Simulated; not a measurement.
## Single-point calculation of PbS

System: PbS (Fm-3m, 2 atoms in the cell).
Method: DFT, PBE, plane waves, PAW, no spin polarisation.

The structure was built on a prototype by a generator; it need not be a known phase.

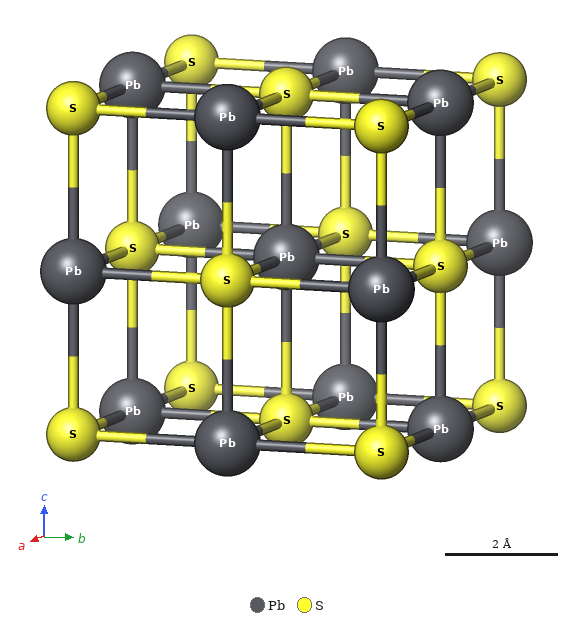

**Figure 1.** The structure as given in the input (ball-and-stick view of the cell 4 times as large as that of the calculation, set on its symmetry axes, seen slightly off an axis). An atom can appear more than once, as a periodic image. Near neighbours in the periodic cell (some may lie outside the picture): Pb has 6 S at 2.97 Å; S has 6 Pb at 2.97 Å.

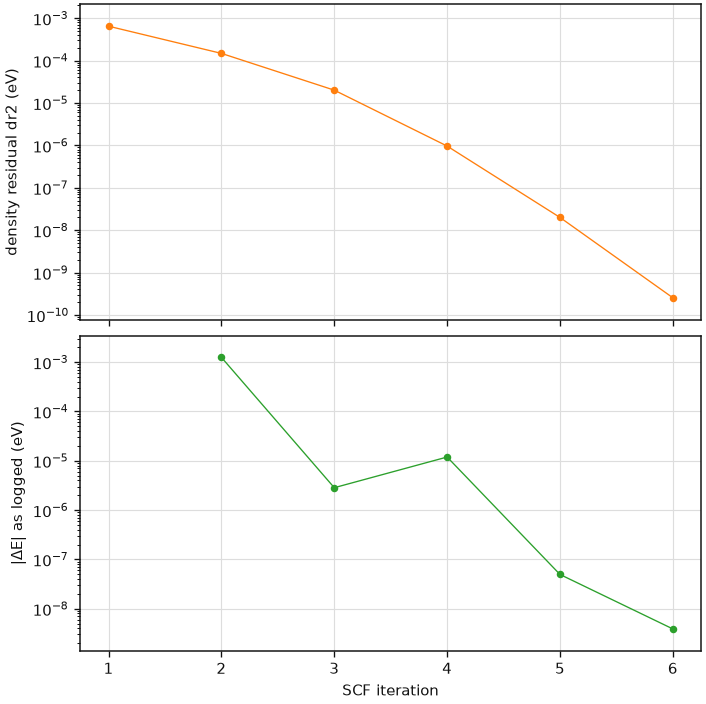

**Figure 2.** Convergence of the self-consistent field: density residual dr2 and size of the energy change against the SCF iteration. The residual falls at every step.

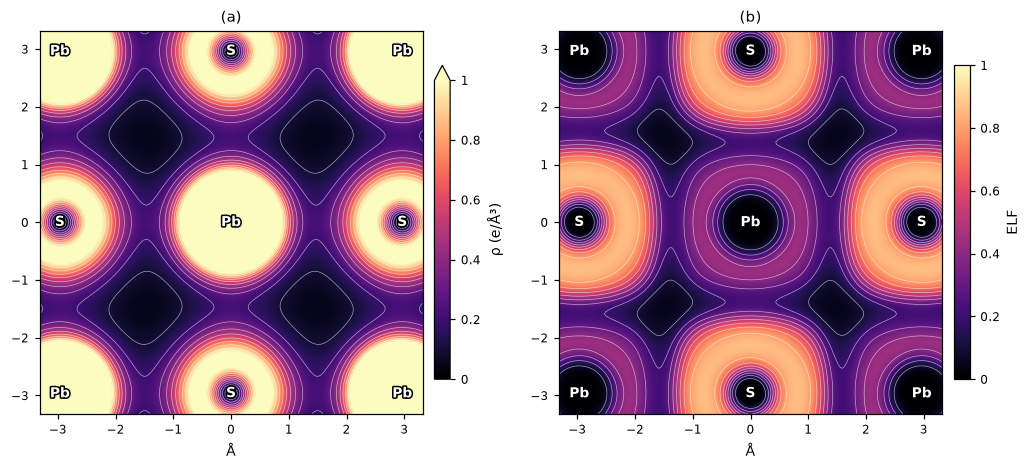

**Figure 3.** (a) valence electron density; (b) ELF on the (010) plane of the conventional cell. The section cuts through Pb and S sites. Pb–S (2.97 Å): ρ is about 0.22 e/Å³ halfway; the ELF peaks at about 0.85 in the valence shell of S, 0.8 Å from its nucleus, and drops to about 0.20 between the two atoms. Away from the nuclei the density in this plane falls to 0.05 e/Å³ at its lowest. In a PAW calculation such maps are meaningful between the atoms, not at the nuclei.

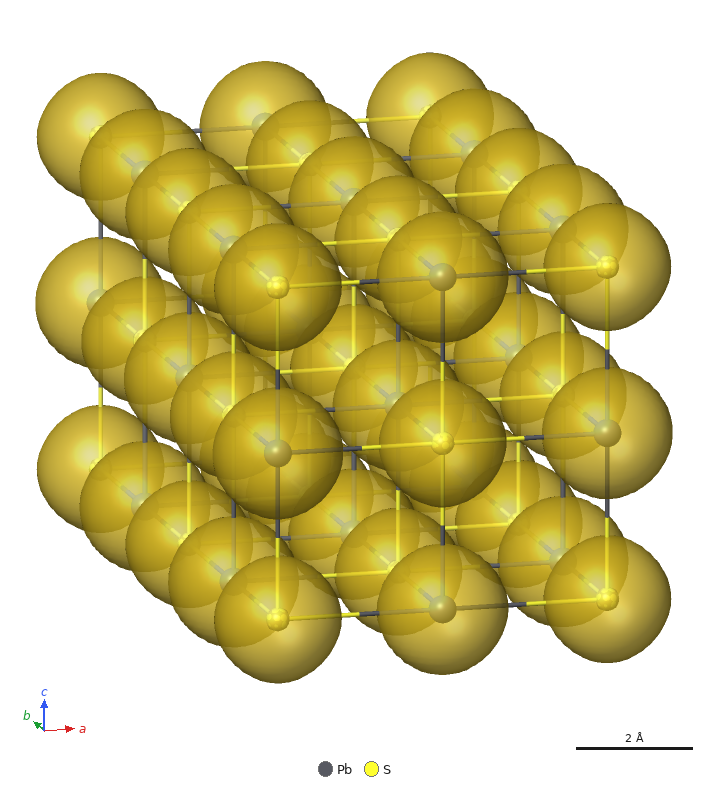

**Figure 4.** Isosurface of the valence electron density at 0.4 e/Å³ (yellow), seen slightly off an axis. Sticks mark near contacts. The outline is the cell set on symmetry axes. At this value the density breaks into separate islands; it holds about 75 % of the electrons treated as valence (semicore included). It is pinched off along the Pb–S (2.97 Å) contacts. On the grid the lowest density along these lines, outside the cores, is 0.22 e/Å³ (Pb–S, 2.97 Å).

The input that produced these results follows, with the program's output.

Input file:
```yaml
crystal:
  lattice:
    - [0.0, 2.9650006778, 2.9650006778]
    - [2.9650006778, 0.0, 2.9650006778]
    - [2.9650006778, 2.9650006778, 0.0]
  atoms:
    - { symbol: Pb, position: [0.5, 0.5, 0.5] }
    - { symbol: S, position: [0.0, 0.0, 0.0] }
  symmetry: { detect: false }
basis:
  ecutwfc: 420
  ecutrho_ratio: 4
kpoints:
  mp_grid: { grid: [8, 8, 8] }
hamiltonian:
  xc: pbe
scf:
  occupations: { method: gaussian, width: 0.05 }
output:
  forces: true
  stress: true
  write_density: true
  write_potential: true
  elf: true
  volumetric_format: npy
```

Run as:
```bash
dft run input.yaml --threads 4 --pin off --max-ram 8192MiB --backend cpu --events-out ev --progress --plain --runs-dir out
```

Log:
```
Engine: dft, aarch64-unknown-linux-gnu
Pseudopotentials: kind: paw
Pseudopotential: Pb, paw, valence charge 14, recommended cutoff 420 eV (normal), Pb.paw
Pseudopotential: S, paw, valence charge 6, recommended cutoff 420 eV (normal), S.paw
Functional definition: PBE
  parameter kappa = 0.804
  parameter beta = 0.06672455060314922
  exchange = pbe_x(kappa = kappa, mu = beta*pi^2/3)
  correlation = pbe_c(beta = beta)
Crystal: 2 atoms, lattice volume = 52.132 Å³
Basis set: ecut = 420 eV, 965 PW (Γ), exchange–correlation on 60×60×60 points (8 copies of the dense FFT grid, shifted against one another)
Bands: 14, of which v1, the nominal top of the filled ones, is band 10 counted from 1 (9 counted from 0)
Symmetry: 1 space group operations
k-points: 260 of 512 (time reversal used)
Non-local potential: Pb, projectors of the file, l = 0: 2, l = 1: 2, l = 2: 2, l = 3: 2
Non-local potential: S, projectors of the file, l = 0: 2, l = 1: 2, l = 2: 2
PAW form: soft (Blöchl's): semilocal exchange-correlation on the pseudo side does not see the compensation charge
PAW one-centre angular grid: Pb, 590 points (default); XC on 64 Gauss nodes
PAW one-centre angular grid: S, 110 points (default); XC on 64 Gauss nodes
Initial density: superposition of atomic densities (neutral atoms: chi_scale 0, normalization atom), corrected by the library's trained network
Initial wavefunctions: pseudopotential atomic-orbital guess
Functional: x = pbe(κ = 0.804, μ = 0.2195149727645171), c = pbe(β = 0.06672455060314922)
SCF iter   1: F=—  HF=-12809.558359 eV  |F-HF|=—  |Δ(HF+E_count)|=         —  Δρ=9.10e-4  dr2=6.48e-4  ethr=1.77e-3  ⟨swp⟩=6.5  Hψ=22019  notcnv=0
preconditioner: auto → none  [insulator: Δε(μ)=0.361 eV  Ē_g=15.463 eV  σ=0.050 eV  W_gap=1.00  n_scr=14 (ndim 8)  ℏωp=23.0 eV  f_vac=0.000  D(μ)=0.00/eV (n_scr^D=0)  ε∞_Penn≈3.2]
SCF iter   2: F=—  HF=-12809.557106 eV  |F-HF|=—  |Δ(HF+E_count)|=   1.25e-3  Δρ=4.99e-4  dr2=1.48e-4  ethr=3.24e-6  ⟨swp⟩=2.0  Hψ=8475  notcnv=0
SCF iter   3: F=—  HF=-12809.557103 eV  |F-HF|=—  |Δ(HF+E_count)|=   2.84e-6  Δρ=1.86e-4  dr2=2.01e-5  ethr=7.39e-7  ⟨swp⟩=2.9  Hψ=6731  notcnv=0
SCF iter   4: F=—  HF=-12809.557115 eV  |F-HF|=—  |Δ(HF+E_count)|=   1.19e-5  Δρ=4.45e-5  dr2=9.65e-7  ethr=1.01e-7  ⟨swp⟩=2.0  Hψ=4706  notcnv=0
iter 5 did not close the SCF: its close was put off for the readings that it lacked (scf_convergence_deferred on its scf_iter line)
SCF iter   5: F=-12809.557115 eV  HF=-12809.557115 eV  |F-HF|=1.36e-8  |Δ(HF+E_count)|=   4.94e-8  Δρ=6.27e-6  dr2=2.00e-8  ethr=4.82e-9  ⟨swp⟩=2.0  Hψ=6184  notcnv=0
SCF iter   6: F=-12809.557115 eV  HF=-12809.557115 eV  |F-HF|=2.00e-10  |Δ(HF+E_count)|=   3.88e-9  Δρ=6.89e-7  dr2=2.55e-10  ethr=1.00e-10  ⟨swp⟩=6.6  Hψ=23648  notcnv=0
the search or the solves at the SCF's close seem to have found levels that the self-consistency loop had missed (the run counts 6). By its estimate they hold under 1e-12 electrons; where the run keeps them, the occupations were computed again with them
SCF 1 converged in 6 iterations: F = -12809.557115 eV  dr2 = 2.55e-10
  greatest PAW one-centre occupation: 0.982 electrons in one spin orbital (limit 2), on the Pb atom at site 0 (counted from 0), in its partial waves of l = 2
SCF converged after 6 iterations
Free energy (F): -12809.557115 eV
Harris-Foulkes:  -12809.557115 eV  (|F-HF|=2.00e-10)
Internal energy: -12809.557115 eV  (E = F + TS)
E sigma→0 (E₀):  -12809.557115 eV
Fermi energy:    8.646145 eV
--- Per-component energies (eV) ---
  E_band       = -55.020961
  E_kinetic    = 393.769049
  E_local      = -1220.892129  (includes V_loc(G=0)·N_el)
  E_nonlocal   = 378.545873
  E_hartree    = 474.764119
  E_xc         = -318.631185
  E_vxc        = -220.621432  (∫ρ·V_xc dr)
  E_paw        = -11003.374032  (= ΣΔE_a)
  E_vpaw       = -335.351233  (= ΣTr[D̂ρ^β])
  E_aug_tail   = 0.000052  (compensation charges beyond the density's cutoff)
  E_ewald      = -1513.738862
  E_smearing   = -0.000000  (= −TS)
  E_closure    = 0.000000  (closes the sum)
  Σ components = -12809.557115   (vs F -12809.557115, Δ=0.00e0)
--- Forces (eV/Å), atoms counted from 1 ---
  atom   1  Pb     0.00000010     0.00000007    -0.00000010
  atom   2  S      0.00000079     0.00000022    -0.00000068
  max |Σ_I F_I| component: 8.95e-7 eV/Å
--- Stress (GPa, compression-positive) ---
        2.276796      -0.000000      -0.000000
       -0.000000       2.276796       0.000000
       -0.000000       0.000000       2.276797
  P = ⅓ Tr σ = 2.2768 GPa (22.768 kbar)
--- Band table (eV; the first three rows and the last of 260) ---
  k-point 0: bands = ["-8.3696", "-8.3696", "-8.3696", "-8.3537", "-8.3537", "-5.1428", "2.4371", "6.2829", "6.2829", "6.2829", "13.6798", "13.6798", "13.6798", "15.1595"]
  k-point 1: bands = ["-8.3689", "-8.3667", "-8.3667", "-8.3544", "-8.3544", "-5.0096", "1.9811", "6.3248", "6.3248", "6.6257", "12.4492", "12.8902", "12.8902", "15.1301"]
  k-point 2: bands = ["-8.3732", "-8.3732", "-8.3675", "-8.3427", "-8.3427", "-4.6397", "1.0064", "6.4436", "6.4436", "7.2921", "10.8184", "11.6763", "11.6763", "15.3159"]
  k-point 259: bands = ["-8.3877", "-8.3877", "-8.3664", "-8.3206", "-8.3206", "-3.9010", "-0.3830", "6.6747", "6.6747", "8.4690", "8.8233", "10.4198", "10.4198", "17.1249"]
```

File rho_z.tsv:
```
# z_ang	rho[e/angstrom^3]
# format = dft-planar-average/11
# lattice	0.000000000	2.965000678	2.965000678
# lattice	2.965000678	0.000000000	2.965000678
# lattice	2.965000678	2.965000678	0.000000000
# sites	2
# site	82	2.965000678	2.965000678	2.965000678
# site	16	0.000000000	0.000000000	0.000000000
0.000000	2.737363e-1
0.139771	2.749987e-1
0.279543	2.770272e-1
0.419314	2.759991e-1
0.559086	2.694141e-1
0.698857	2.587422e-1
0.838629	2.494778e-1
0.978400	2.496381e-1
1.118172	2.678254e-1
1.257943	3.104171e-1
1.397715	3.787109e-1
1.537486	4.679046e-1
1.677258	5.675127e-1
1.817029	6.616518e-1
1.956801	7.304748e-1
2.096572	7.559190e-1
2.236344	7.304749e-1
2.376115	6.616519e-1
2.515887	5.675128e-1
2.655658	4.679047e-1
2.795429	3.787111e-1
2.935201	3.104172e-1
3.074972	2.678255e-1
3.214744	2.496382e-1
3.354515	2.494779e-1
3.494287	2.587423e-1
3.634058	2.694142e-1
3.773830	2.759992e-1
3.913601	2.770273e-1
4.053373	2.749987e-1
```

File v_z.tsv:
```
# z_ang	v_es[eV]	v_tot[eV]
# format = dft-planar-average/11
# xc	pbe
# density_cutoff_ev	1680
# datasets	Pb=:simpson_from_first_knot:soft	S=:simpson_from_first_knot:soft
# lattice	0.000000000	2.965000678	2.965000678
# lattice	2.965000678	0.000000000	2.965000678
# lattice	2.965000678	2.965000678	0.000000000
# sites	2
# site	82	2.965000678	2.965000678	2.965000678
# site	16	0.000000000	0.000000000	0.000000000
0.000000	5.119865e0	-4.661062e0
0.139771	5.150540e0	-4.587652e0
0.279543	5.258614e0	-4.361037e0
0.419314	5.496895e0	-3.962914e0
0.559086	5.917122e0	-3.403548e0
0.698857	6.476226e0	-2.773279e0
0.838629	6.846857e0	-2.391417e0
0.978400	6.631737e0	-2.635800e0
1.118172	5.782486e0	-3.567613e0
1.257943	4.608972e0	-4.896526e0
1.397715	3.475115e0	-6.252634e0
1.537486	2.567662e0	-7.411618e0
1.677258	1.932543e0	-8.280278e0
1.817029	1.540559e0	-8.855260e0
1.956801	1.338068e0	-9.171289e0
2.096572	1.276664e0	-9.270228e0
2.236344	1.338069e0	-9.171288e0
2.376115	1.540562e0	-8.855258e0
2.515887	1.932547e0	-8.280275e0
2.655658	2.567667e0	-7.411613e0
2.795429	3.475121e0	-6.252629e0
2.935201	4.608978e0	-4.896520e0
3.074972	5.782493e0	-3.567607e0
3.214744	6.631744e0	-2.635795e0
3.354515	6.846864e0	-2.391412e0
3.494287	6.476232e0	-2.773275e0
3.634058	5.917127e0	-3.403544e0
3.773830	5.496899e0	-3.962911e0
3.913601	5.258616e0	-4.361035e0
4.053373	5.150541e0	-4.587651e0
```

Results in brief:

```json
{"quantity": "outcome", "value": "converged"}
{"quantity": "space group (tolerance 0.01 Å)", "value": "Fm-3m (225)"}
{"quantity": "electrons treated", "value": "20"}
{"quantity": "free energy", "value": "−12809.5571 eV"}
{"quantity": "Fermi energy", "value": "8.646 eV"}
{"quantity": "pressure", "value": "2.28 GPa"}
{"quantity": "largest force (length of the vector)", "value": "under 0.001 eV/Å"}
{"quantity": "hardware", "value": "4 threads of Arm Neoverse V1, 24 GiB of memory available, shared host"}
{"quantity": "wall time", "value": "5.6 s (CPU time 22 s)"}
{"quantity": "peak memory", "value": "0.52 GiB"}
```

Settings chosen away from the usual ones: crystal.symmetry = {"detect": false}. Spin–orbit coupling is left out, which matters for Pb.
